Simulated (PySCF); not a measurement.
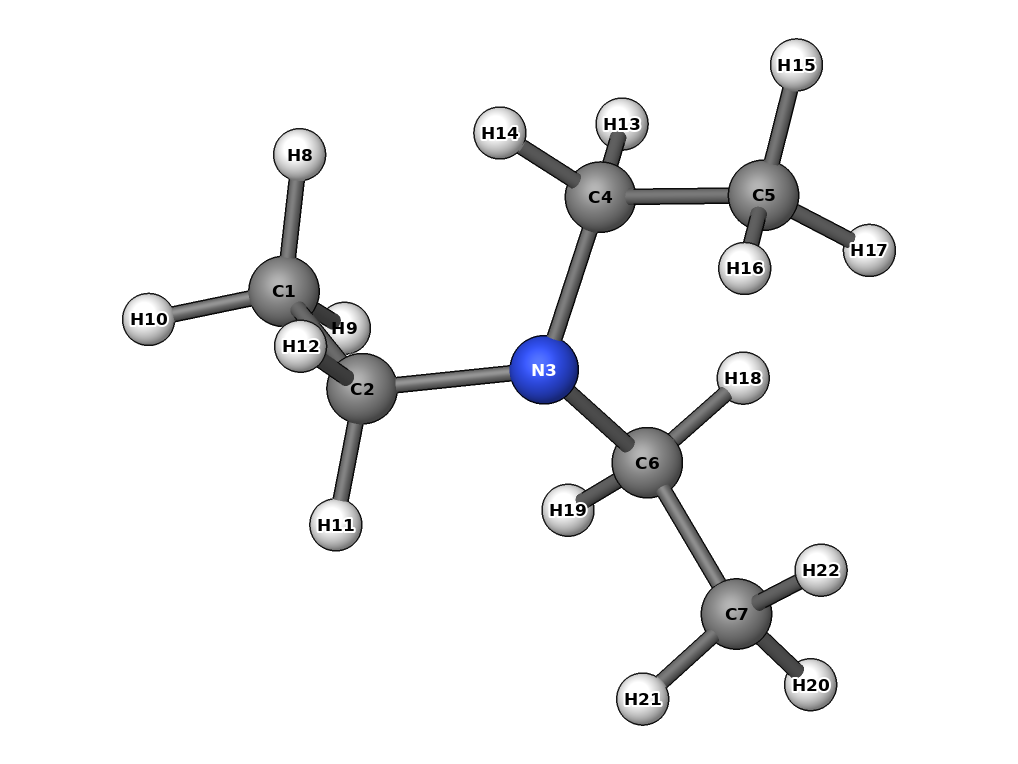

The questions are on Hirshfeld charges. Computed geometry: GFN2-xTB optimisation. No frequency run is at hand to confirm it as a minimum. Method: PBE0/pcSseg-1, gas phase (PySCF 2.14.0).

Give the Hirshfeld charges atom by atom.

```
atom  value (e)
  C1      −0.13
  C2      −0.02
  N3      −0.09
  C4      −0.02
  C5      −0.12
  C6      −0.02
  C7      −0.13
  H8       0.04
  H9       0.04
 H10       0.04
 H11       0.04
 H12       0.04
 H13       0.02
 H14       0.04
 H15       0.04
 H16       0.04
 H17       0.04
 H18       0.03
 H19       0.03
 H20       0.04
 H21       0.04
 H22       0.04
```

Cost: the PBE0/pcSseg-1 NMR shielding run behind this (22 atoms in its input) took 24 s on one thread (processor not recorded).
